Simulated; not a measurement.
# What AgSbSe3 (model cell, started as cubic perovskite with Sb in the octahedra) distorts into, part 2 of 3

Which phase does AgSbSe3 (model cell, started as cubic perovskite with Sb in the octahedra) fall into along its unstable mode, and how much energy does it gain?

DFT PBEsol, scalar-relativistic, plane waves, PAW; PAW set soft_1.

So far, highest frequency on the path or at a solved wavevector (cm⁻¹): step 2 (the dispersion) 208. Also lowest frequency on the path (cm⁻¹): step 2 -107.

The structure was built from a prototype and need not be the compound's stable phase.

**5. Energy along the mode, all amplitudes (two of the runs are shown above)**

An imaginary frequency means negative curvature, so the energy should fall and then rise again as anharmonic terms take over.

This step gave:

```yaml
depth_at_the_lowest_point_sampled: 90.85 meV/atom
largest_atomic_shift_at_that_point: 0.6 Å
```

Energy from the parent against largest atomic shift:

```csv
largest atomic shift (Å),energy from the parent (meV/atom)
0.000,0
0.040,-0.569
0.080,-2.25
0.140,-6.74
0.220,-16.0
0.320,-32.2
0.450,-58.7
0.600,-90.9
```

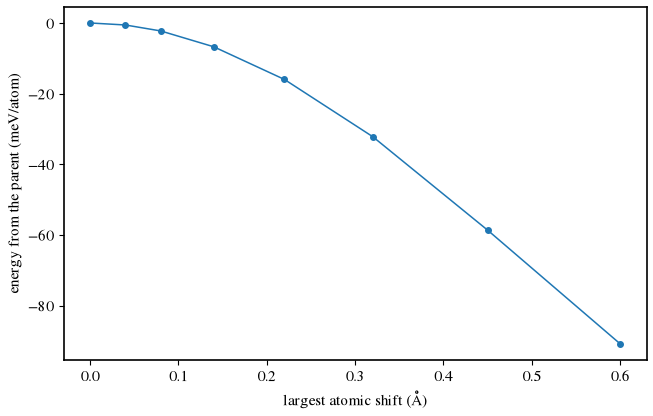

Energy from the parent, plotted against largest atomic shift.

Displacement at unit largest shift by atom:

```csv
atom,x (Å),y (Å),z (Å),size
Ag1,0.000,0.186,0.186,0.263
Ag2,0.000,-0.186,-0.186,0.263
Sb3,0.000,0.088,0.088,0.124
Sb4,0.000,-0.088,-0.088,0.124
Se5,0.000,0.000,0.000,0.000
Se6,0.000,0.000,0.000,0.000
Se7,0.000,0.000,0.000,0.000
Se8,0.000,0.000,0.000,0.000
Se9,0.000,-0.707,-0.707,1.000
Se10,0.000,0.707,0.707,1.000
```

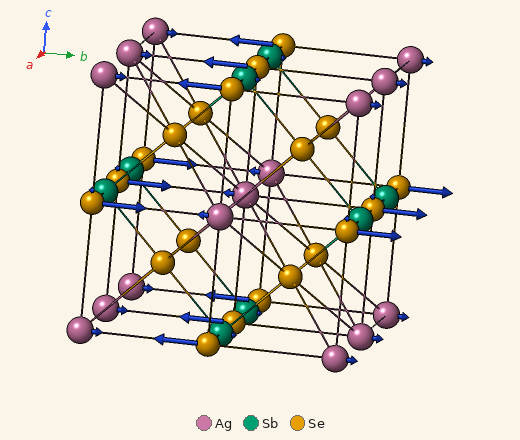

Displacement at unit largest shift as arrows, the longest 1.000 Å. 2×1×1 cells are drawn. Some periodic images of atoms are drawn too.

The lowest of the steps tried is the last one, at 0.6 Å, 90.9 meV/atom below the parent; the bottom of the well need not coincide with a step.

**6. Relaxing from the distorted cell**

Starting from the lowest point found, all atoms and the cell are let go, so that strain and other modes of the same symmetry can join in.

Input file input.yaml:

```yaml
crystal:
  lattice:
    - [-5.2222568262, 0.0, 0.0]
    - [0.0, -5.2222568262, -5.2222568262]
    - [0.0, -5.2222568262, 5.2222568262]
  atoms:
    - { symbol: Ag, position: [1.0, 0.4785978852, 0.5] }
    - { symbol: Ag, position: [1.0, 0.0214021148, 0.0] }
    - { symbol: Sb, position: [0.5, -0.0101607798, 0.5] }
    - { symbol: Sb, position: [0.5, 0.5101607798, 0.0] }
    - { symbol: Se, position: [0.5, 0.25, 0.25] }
    - { symbol: Se, position: [0.5, 0.75, 0.75] }
    - { symbol: Se, position: [0.5, 0.25, 0.75] }
    - { symbol: Se, position: [0.5, 0.75, 0.25] }
    - { symbol: Se, position: [0.0, 0.0812415174, 0.5] }
    - { symbol: Se, position: [0.0, 0.4187584826, 0.0] }
kpoints:
  mp_grid: { grid: [8, 6, 6] }
hamiltonian:
  xc: pbesol
  pseudopotentials: { kind: paw, paw: { folder: soft_1 }, xc_functional: pbe }
scf:
  occupations: { method: methfessel_paxton, width: 0.2 }
output:
  forces: true
  stress: true
  eigenvalues: true
relax:
  adjacent_minimum: "off"
  f_tol: 0.002
  max_steps: 120
  cell: { stress_tol: 0.03 }
```

Launch:

```bash
$ dft run input.yaml --threads 4 --pin off --max-ram 16384MiB --backend cpu --events-out ev --progress --plain --runs-dir out
```

Numbers of over 12 decimals in the logs are rounded to 6 here.

Log:

```text
[...]
Crystal: 10 atoms, lattice volume = 284.842 Å³
Basis set: ecut = 420 eV, 5553 PW (Γ), exchange–correlation on 72×100×100 points (8 copies of the dense FFT grid, shifted against one another)
Bands: 99, of which v1, the nominal top of the filled ones, is band 82 counted from 1 (81 counted from 0)
Symmetry: 8 space group operations
[...]
k-points: 80 of 288
[...]
SCF iter   1: F=—  HF=-60402.880419 eV  |F-HF|=—  |Δ(HF+E_count)|=         —  Δρ=3.72e-2  dr2=5.43e0  ethr=3.10e-3  ⟨swp⟩=6.7  Hψ=30151  notcnv=0  defer=5
[...]
SCF iter  10: F=-60401.241631 eV  HF=-60401.241631 eV  |F-HF|=4.62e-9  |Δ(HF+E_count)|=   3.57e-8  S|Δr|=    0.00e0  Δρ=1.17e-6  dr2=6.53e-9  ethr=6.10e-11  ⟨swp⟩=11.3  Hψ=37028  notcnv=0
SCF 1 converged in 10 iterations: F = -60401.241631 eV  dr2 = 6.53e-9
[...]
relax step   1: F+E_penalty+E_count = -60401.24163060 eV  Δ(F+E_penalty+E_count) = +0.000e0 eV  max|allowed force component| = 6.387e-1 eV/Å  Δτ_max = 0.0000 Å  P = -0.414 GPa  Ω = 284.842 Å³  (10 SCF iters, dr2 threshold 1.00e-7 eV, accepted)
Crystal: 10 atoms, lattice volume = 284.047 Å³
Basis set: ecut = 420 eV, 5561 PW (Γ), exchange–correlation on 72×100×100 points (8 copies of the dense FFT grid, shifted against one another)
[...]
SCF iter   7: F=-60401.700855 eV  HF=-60401.700855 eV  |F-HF|=3.91e-7  |Δ(HF+E_count)|=   3.62e-7  S|Δr|=    0.00e0  Δρ=9.74e-6  dr2=4.26e-7  ethr=6.10e-10  ⟨swp⟩=7.4  Hψ=38256  notcnv=0
SCF 2 converged in 7 iterations: F = -60401.700855 eV  dr2 = 4.26e-7
relax step   2: F+E_penalty+E_count = -60401.70085466 eV  Δ(F+E_penalty+E_count) = -4.592e-1 eV  max|allowed force component| = 5.780e-1 eV/Å  Δτ_max = 0.1948 Å  P = -0.501 GPa  Ω = 284.047 Å³  energy of the carried Pulay correction = +1.031e-4 eV  (7 SCF iters, dr2 threshold 1.00e-6 eV, accepted)
Crystal: 10 atoms, lattice volume = 280.542 Å³
Basis set: ecut = 420 eV, 5509 PW (Γ), exchange–correlation on 72×100×100 points (8 copies of the dense FFT grid, shifted against one another)
[...]
SCF iter   6: F=-60402.000824 eV  HF=-60402.000825 eV  |F-HF|=2.28e-7  |Δ(HF+E_count)|=   4.03e-6  S|Δr|=    0.00e0  Δρ=1.31e-5  dr2=6.38e-7  ethr=6.10e-10  ⟨swp⟩=10.0  Hψ=51678  notcnv=0
SCF 3 converged in 6 iterations: F = -60402.000824 eV  dr2 = 6.38e-7
relax step   3: F+E_penalty+E_count = -60402.00082442 eV  Δ(F+E_penalty+E_count) = -3.000e-1 eV  max|allowed force component| = 1.573e-1 eV/Å  Δτ_max = 0.1948 Å  P = +0.462 GPa  Ω = 280.542 Å³  energy of the carried Pulay correction = +5.613e-4 eV  (6 SCF iters, dr2 threshold 1.00e-6 eV, accepted)
[... from here on, the SCF cycles and remarks between the steps are left out ...]
relax step   4: F+E_penalty+E_count = -60402.28865738 eV  Δ(F+E_penalty+E_count) = -2.878e-1 eV  max|allowed force component| = 2.951e-1 eV/Å  Δτ_max = 0.1952 Å  P = -0.105 GPa  Ω = 278.981 Å³  energy of the carried Pulay correction = +7.673e-4 eV  (7 SCF iters, dr2 threshold 1.00e-6 eV, accepted)
relax step   5: F+E_penalty+E_count = -60402.69685428 eV  Δ(F+E_penalty+E_count) = -4.082e-1 eV  max|allowed force component| = 3.446e-1 eV/Å  Δτ_max = 0.1926 Å  P = -0.190 GPa  Ω = 273.479 Å³  energy of the carried Pulay correction = +1.502e-3 eV  (7 SCF iters, dr2 threshold 1.00e-6 eV, accepted)
relax step   6: F+E_penalty+E_count = -60403.21108953 eV  Δ(F+E_penalty+E_count) = -5.142e-1 eV  max|allowed force component| = 3.245e-1 eV/Å  Δτ_max = 0.1960 Å  P = -0.385 GPa  Ω = 266.703 Å³  energy of the carried Pulay correction = +2.428e-3 eV  (7 SCF iters, dr2 threshold 1.00e-6 eV, accepted)
relax step   7: F+E_penalty+E_count = -60403.69953165 eV  Δ(F+E_penalty+E_count) = -4.884e-1 eV  max|allowed force component| = 3.703e-1 eV/Å  Δτ_max = 0.1951 Å  P = -0.527 GPa  Ω = 260.898 Å³  energy of the carried Pulay correction = +3.239e-3 eV  (8 SCF iters, dr2 threshold 1.00e-6 eV, accepted)
relax step   8: F+E_penalty+E_count = -60404.24971194 eV  Δ(F+E_penalty+E_count) = -5.502e-1 eV  max|allowed force component| = 3.588e-1 eV/Å  Δτ_max = 0.1951 Å  P = -0.851 GPa  Ω = 254.948 Å³  energy of the carried Pulay correction = +4.088e-3 eV  (8 SCF iters, dr2 threshold 1.00e-6 eV, accepted)
relax step   9: F+E_penalty+E_count = -60404.83694487 eV  Δ(F+E_penalty+E_count) = -5.872e-1 eV  max|allowed force component| = 3.077e-1 eV/Å  Δτ_max = 0.1951 Å  P = -0.781 GPa  Ω = 247.706 Å³  energy of the carried Pulay correction = +5.148e-3 eV  (8 SCF iters, dr2 threshold 1.00e-6 eV, accepted)
relax step  10: F+E_penalty+E_count = -60405.30860823 eV  Δ(F+E_penalty+E_count) = -4.717e-1 eV  max|allowed force component| = 2.158e-1 eV/Å  Δτ_max = 0.1951 Å  P = -0.183 GPa  Ω = 239.835 Å³  energy of the carried Pulay correction = +6.333e-3 eV  (7 SCF iters, dr2 threshold 1.00e-6 eV, accepted)
relax step  11: F+E_penalty+E_count = -60405.50995452 eV  Δ(F+E_penalty+E_count) = -2.013e-1 eV  max|allowed force component| = 3.141e-1 eV/Å  Δτ_max = 0.1496 Å  P = +1.978 GPa  Ω = 228.396 Å³  energy of the carried Pulay correction = +8.120e-3 eV  (7 SCF iters, dr2 threshold 1.00e-6 eV, accepted)
relax step  12: F+E_penalty+E_count = -60405.55595507 eV  Δ(F+E_penalty+E_count) = -4.600e-2 eV  max|allowed force component| = 8.490e-2 eV/Å  Δτ_max = 0.0480 Å  P = -0.552 GPa  Ω = 233.145 Å³  energy of the carried Pulay correction = +7.368e-3 eV  (6 SCF iters, dr2 threshold 1.00e-6 eV, accepted)
relax step  13: F+E_penalty+E_count = -60405.58498360 eV  Δ(F+E_penalty+E_count) = -2.903e-2 eV  max|allowed force component| = 3.285e-2 eV/Å  Δτ_max = 0.0335 Å  P = -0.366 GPa  Ω = 234.294 Å³  energy of the carried Pulay correction = +7.189e-3 eV  (6 SCF iters, dr2 threshold 1.00e-6 eV, accepted)
relax step  14: F+E_penalty+E_count = -60405.59185025 eV  Δ(F+E_penalty+E_count) = -6.867e-3 eV  max|allowed force component| = 6.145e-2 eV/Å  Δτ_max = 0.0331 Å  P = -0.188 GPa  Ω = 233.676 Å³  energy of the carried Pulay correction = +7.285e-3 eV  (6 SCF iters, dr2 threshold 1.00e-6 eV, accepted)
relax step  15: F+E_penalty+E_count = -60405.59600581 eV  Δ(F+E_penalty+E_count) = -4.156e-3 eV  max|allowed force component| = 1.782e-2 eV/Å  Δτ_max = 0.0249 Å  P = +0.071 GPa  Ω = 232.883 Å³  energy of the carried Pulay correction = +7.409e-3 eV  (6 SCF iters, dr2 threshold 2.44e-7 eV, accepted)
relax step  16: F+E_penalty+E_count = -60405.59624815 eV  Δ(F+E_penalty+E_count) = -2.423e-4 eV  max|allowed force component| = 2.640e-3 eV/Å  Δτ_max = 0.0059 Å  P = -0.000 GPa  Ω = 233.071 Å³  energy of the carried Pulay correction = +7.380e-3 eV  (5 SCF iters, dr2 threshold 2.16e-8 eV, accepted)
relax step  17: F+E_penalty+E_count = -60405.59624856 eV  Δ(F+E_penalty+E_count) = -4.158e-7 eV  max|allowed force component| = 6.422e-4 eV/Å  Δτ_max = 0.0007 Å  P = -0.002 GPa  Ω = 233.099 Å³  energy of the carried Pulay correction = +7.376e-3 eV  (5 SCF iters, dr2 threshold 4.36e-10 eV, accepted)
relax step  18: F+E_penalty+E_count = -60405.60186386 eV  Δ(F+E_penalty+E_count) = -5.615e-3 eV  max|allowed force component| = 1.955e-3 eV/Å  Δτ_max = 0.0000 Å  P = +0.049 GPa  Ω = 233.099 Å³  stress off target by 1.52e-1 GPa  SCF on the basis re-selected at this cell (its energy is not comparable with the rows above)  (8 SCF iters)
relax step  19: F+E_penalty+E_count = -60405.60206740 eV  Δ(F+E_penalty+E_count) = -2.035e-4 eV  max|allowed force component| = 7.007e-3 eV/Å  Δτ_max = 0.0031 Å  P = -0.040 GPa  Ω = 233.408 Å³  energy of the carried Pulay correction = -5.921e-5 eV  (5 SCF iters, dr2 threshold 5.79e-8 eV, accepted)
relax step  20: F+E_penalty+E_count = -60405.60214616 eV  Δ(F+E_penalty+E_count) = -7.877e-5 eV  max|allowed force component| = 1.503e-3 eV/Å  Δτ_max = 0.0018 Å  P = +0.015 GPa  Ω = 233.199 Å³  energy of the carried Pulay correction = -2.560e-5 eV  (5 SCF iters, dr2 threshold 1.24e-8 eV, accepted)
[...]
SCF iter   4: F=-60405.602166 eV  HF=-60405.602166 eV  |F-HF|=7.28e-12  |Δ(HF+E_count)|=  1.67e-10  S|Δr|=    0.00e0  Δρ=7.98e-8  dr2=1.87e-11  ethr=1.00e-12  ⟨swp⟩=4.0  Hψ=33283  notcnv=0
SCF 21 converged in 4 iterations: F = -60405.602166 eV  dr2 = 1.87e-11
relax step  21: F+E_penalty+E_count = -60405.60216639 eV  Δ(F+E_penalty+E_count) = -2.023e-5 eV  max|allowed force component| = 1.470e-3 eV/Å  Δτ_max = 0.0000 Å  P = +0.015 GPa  Ω = 233.199 Å³  stress off target by 1.86e-2 GPa  SCF on the basis re-selected at this cell (its energy is not comparable with the rows above)  (4 SCF iters)
[...]
SCF converged after 4 iterations
[...]
Free energy (F): -60405.602166 eV
[...]
Internal energy: -60405.606199 eV  (E = F + TS)
E sigma→0 (E₀):  -60405.603175 eV
Entropy (-TS):   0.004033 eV (0.403 meV/atom)
Fermi energy:    10.343711 eV
[...]
--- Forces (eV/Å), atoms counted from 1 ---
  atom   1  Ag    -0.00000000    -0.00044648    -0.00044648
  atom   2  Ag     0.00000000     0.00044648     0.00044648
  atom   3  Sb     0.00000000    -0.00040164    -0.00040164
  atom   4  Sb    -0.00000000     0.00040164     0.00040164
  atom   5  Se     0.00000000     0.00000000    -0.00000000
  atom   6  Se    -0.00000000     0.00000000    -0.00000000
  atom   7  Se     0.00000000     0.00000000     0.00000000
  atom   8  Se    -0.00000000    -0.00000000    -0.00000000
  atom   9  Se    -0.00000000     0.00147039     0.00147039
  atom  10  Se     0.00000000    -0.00147039    -0.00147039
  max |Σ_I F_I| component: 2.17e-19 eV/Å
--- Stress (GPa, compression-positive) ---
        0.015264       0.000000       0.000000
        0.000000       0.014977      -0.003577
        0.000000      -0.003577       0.014977
  P = ⅓ Tr σ = 0.0151 GPa (0.151 kbar)
--- Band table (eV; the first three rows and the last of 80) ---
  k-point 0: bands = [... 78 lower, 9.0319, 9.3992, 9.6689, 9.6755, 10.6005, 10.8060, 11.8493, 12.4173, ... 13 higher]
  k-point 1: bands = [... 78 lower, 9.4808, 9.6161, 9.9780, 10.1304, 10.6894, 10.8776, 12.0948, 12.3407, ... 13 higher]
  k-point 2: bands = [... 78 lower, 9.7071, 10.3000, 10.4781, 10.8316, 11.0513, 11.5753, 11.8571, 12.3222, ... 13 higher]
  k-point 79: bands = [... 78 lower, 8.7258, 8.7258, 9.1818, 9.1818, 10.6792, 10.6792, 11.3913, 11.3913, ... 13 higher]
--- Relaxed structure (19 steps of the walk, 19 accepted, 2 SCFs on fresh bases) ---
  F+E_penalty+E_count = -60405.60216639 eV   max|allowed force component| = 1.470e-3 eV/Å   (the final SCF, on the basis selected at the relaxed cell)
  cell:  # Å, volume = 233.1992 Å³
    - [-3.559729, 0, 0]
    - [0, -5.947347, -5.947347]
    - [0, -5.507530, 5.507530]
  atoms:
    - { symbol: Ag, position: [1.0, 0.645052, 0.500000] }
    - { symbol: Ag, position: [1.0, -0.145052, 0.0] }
    - { symbol: Sb, position: [0.5, -0.017383, 0.500000] }
    - { symbol: Sb, position: [0.5, 0.517383, 0.0] }
    - { symbol: Se, position: [0.5, 0.250000, 0.25] }
    - { symbol: Se, position: [0.5, 0.750000, 0.750000] }
    - { symbol: Se, position: [0.5, 0.250000, 0.75] }
    - { symbol: Se, position: [0.5, 0.750000, 0.25] }
    - { symbol: Se, position: [0, 0.335900, 0.500000] }
    - { symbol: Se, position: [0, 0.164100, 0.0] }
```

It took 17 min on 4 threads of Arm Neoverse V1, shared host; peak memory 1.9 GiB.

Relaxation path:

```csv
step,energy less that of the first step (eV),largest force component (eV/Å),pressure (GPa),volume (Å³)
1,0.0000,0.6387,-0.41,284.84
2,-0.4592,0.5780,-0.50,284.05
3,-0.7592,0.1573,0.46,280.54
4,-1.0470,0.2951,-0.10,278.98
5,-1.4552,0.3446,-0.19,273.48
6,-1.9695,0.3245,-0.39,266.70
7,-2.4579,0.3703,-0.53,260.90
8,-3.0081,0.3588,-0.85,254.95
9,-3.5953,0.3077,-0.78,247.71
10,-4.0670,0.2158,-0.18,239.84
11,-4.2683,0.3141,1.98,228.40
12,-4.3143,0.0849,-0.55,233.15
13,-4.3434,0.0329,-0.37,234.29
14,-4.3502,0.0614,-0.19,233.68
15,-4.3544,0.0178,0.07,232.88
16,-4.3546,0.0026,0.00,233.07
17,-4.3546,0.0006,0.00,233.10
18*,-4.3602,0.0020,0.05,233.10
19,-4.3604,0.0070,-0.04,233.41
20,-4.3605,0.0015,0.02,233.20
21*,-4.3605,0.0015,0.02,233.20
```

Relaxation steps marked * repeat the geometry before them on a plane-wave basis chosen anew for their cell, so energy and pressure can jump there.

The run keeps the 8 symmetry operations that it works with, so distortions that break them were not tested.

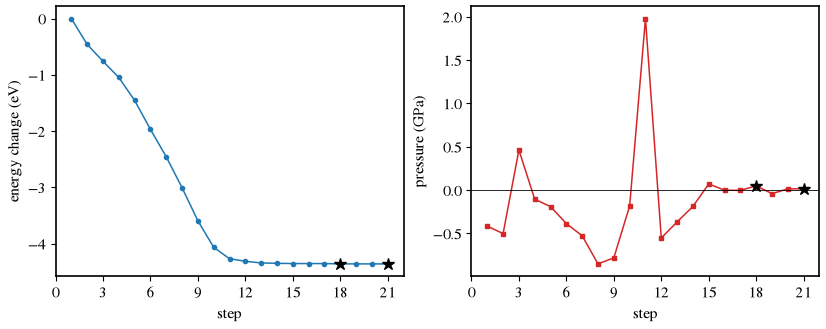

Energy and pressure along the relaxation. Stars mark steps on a basis chosen anew.

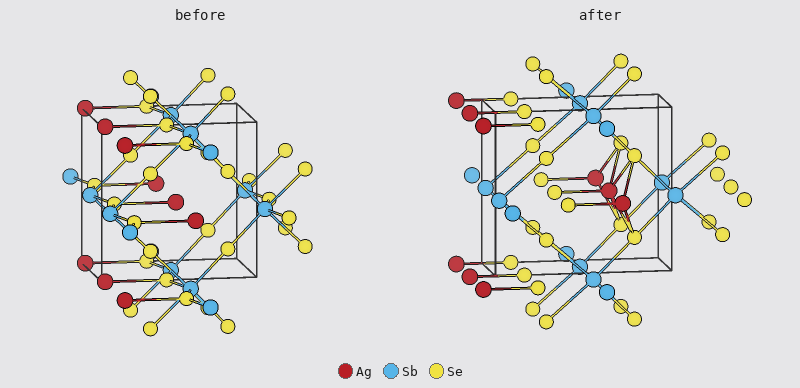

The structure before and after the relaxation, drawn at the same scale. Bonds to atoms that aren't drawn are left out.

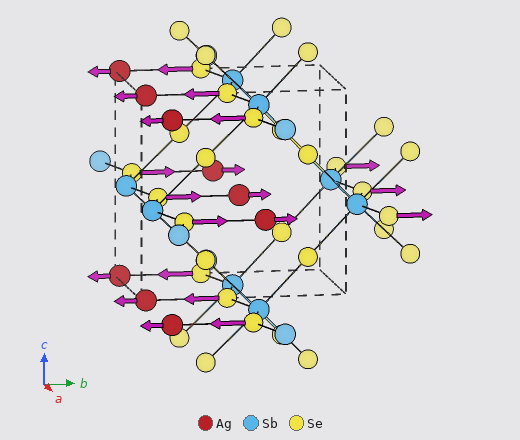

Displacements in the relaxation, scaled, measured against the changing cell; the longest in the cell stands for 2.14 Å. 2×1×1 cells are drawn. Some periodic images of atoms are drawn too.

```csv
cell as run,before,after,change
a (Å),5.222,3.560,-31.8 %
b (Å),7.385,8.411,+13.9 %
c (Å),7.385,7.789,+5.5 %
volume (Å³/atom),28.48,23.32,-18.1 %
```

The atoms that moved most (Å, as changes of fractional coordinates times the final cell):

```csv
atom,dx,dy,dz,length
Se10,0.000,1.515,1.515,2.142
Se9,0.000,-1.515,-1.515,2.142
Ag2,0.000,0.990,0.990,1.400
Ag1,0.000,-0.990,-0.990,1.400
Sb3,0.000,0.043,0.043,0.061
Sb4,0.000,-0.043,-0.043,0.061
```

Numbers from this step:

* pressure: 0.01507 GPa
* volume per atom: 23.32 Å³

The distorted start has space group Pmma; the relaxation ends in Pmma.

**7. The new phase in its own primitive cell**

The relaxed structure is symmetrised, reduced to its primitive cell and relaxed tightly, as its phonons need.

input.yaml, the sections that differ from step 6:

```yaml
crystal:
  lattice:
    - [7.7888240511, 0.0, 0.0]
    - [0.0, 3.5597294494, 0.0]
    - [0.0, 0.0, 8.4108183014]
  atoms:
    - { symbol: Ag, position: [0.25, 0.0, 0.3950519628] }
    - { symbol: Ag, position: [0.75, 0.0, 0.6049480372] }
    - { symbol: Sb, position: [0.25, 0.5, 0.7326169802] }
    - { symbol: Sb, position: [0.75, 0.5, 0.2673830198] }
    - { symbol: Se, position: [0.5, 0.5, 0.0] }
    - { symbol: Se, position: [0.0, 0.5, 0.5] }
    - { symbol: Se, position: [0.0, 0.5, 0.0] }
    - { symbol: Se, position: [0.5, 0.5, 0.5] }
    - { symbol: Se, position: [0.25, 0.0, 0.0859002032] }
    - { symbol: Se, position: [0.75, 0.0, 0.9140997968] }
kpoints:
  mp_grid: { grid: [6, 10, 4] }
relax:
  adjacent_minimum: "off"
  f_tol: 0.001
  max_steps: 60
  cell: { stress_tol: 0.01 }
# hamiltonian, scf, output: as in step 6
```

Log:

```text
[...]
Crystal: 10 atoms, lattice volume = 233.199 Å³
Basis set: ecut = 420 eV, 4517 PW (Γ), exchange–correlation on 108×48×120 points (8 copies of the dense FFT grid, shifted against one another)
Bands: 99, of which v1, the nominal top of the filled ones, is band 82 counted from 1 (81 counted from 0)
Symmetry: 8 space group operations
[...]
k-points: 72 of 240
[...]
- { symbol: Ag, position: [0.750000, 0, 0.603352] }
    - { symbol: Sb, position: [0.250000, 0.5, 0.733927] }
    - { symbol: Sb, position: [0.750000, 0.5, 0.266073] }
    - { symbol: Se, position: [0.500000, 0.5, 0] }
    - { symbol: Se, position: [0, 0.5, 0.5] }
    - { symbol: Se, position: [0, 0.5, 0] }
    - { symbol: Se, position: [0.500000, 0.5, 0.5] }
    - { symbol: Se, position: [0.250000, 0, 0.089231] }
    - { symbol: Se, position: [0.750000, 0, 0.910769] }
[key lines of the parts left out:]
SCF converged after 6 iterations
Free energy (F): -60405.586322 eV
Fermi energy:    10.311459 eV
P = ⅓ Tr σ = 0.0009 GPa (0.009 kbar)
```

The job ended after 4.1 min (4 threads; peak memory 1.5 GiB).

The steps of the relaxation:

```csv
step,energy less that of the first step (eV),largest force component (eV/Å),pressure (GPa),volume (Å³)
1,0.0000,0.0625,0.03,233.20
2,-0.0020,0.0267,-0.09,233.67
3,-0.0024,0.0177,0.03,233.23
4,-0.0025,0.0024,-0.01,233.38
5,-0.0025,0.0024,-0.01,233.40
6,-0.0025,0.0031,-0.01,233.40
7,-0.0025,0.0005,0.00,233.38
8*,-0.0026,0.0006,0.00,233.38
```

Relaxation steps marked * repeat the geometry before them on a plane-wave basis chosen anew for their cell, so energy and pressure can jump there.

Forces are held to the 8 operations that the run works with; a distortion that breaks them can't arise in this run.

```csv
"conventional cell, symmetrised",before,after,change
a (Å),7.789,7.743,-0.6 %
b (Å),3.560,3.568,+0.2 %
c (Å),8.411,8.446,+0.4 %
volume (Å³/atom),23.32,23.34,+0.1 %
```

The atoms that moved most (Å, as changes of fractional coordinates times the final cell):

```csv
atom,dx,dy,dz,length
Se9,0.000,0.000,0.028,0.028
Se10,0.000,0.000,-0.028,0.028
Ag2,0.000,0.000,-0.013,0.013
Ag1,0.000,0.000,0.013,0.013
Sb4,0.000,0.000,-0.011,0.011
Sb3,0.000,0.000,0.011,0.011
```

Numbers from this step:

* pressure: 9.16e-4 GPa
* volume per atom: 23.34 Å³

The largest force component left is 0.58 meV/Å and the pressure is 0.001 GPa, within the tolerances set. The cell now holds 23.34 Å³/atom.

(Part 2 of 3 ends here.)

[Logs are printed without paths, hosts, clocks, repeated set-up lines and the standing remarks that a program may print on its own settings, such as how far it seeks lower states.]

[Hosts, paths, dates, database ids (printed as entryN), source tags and the programs' standing remarks are cut or masked in the printed files.]
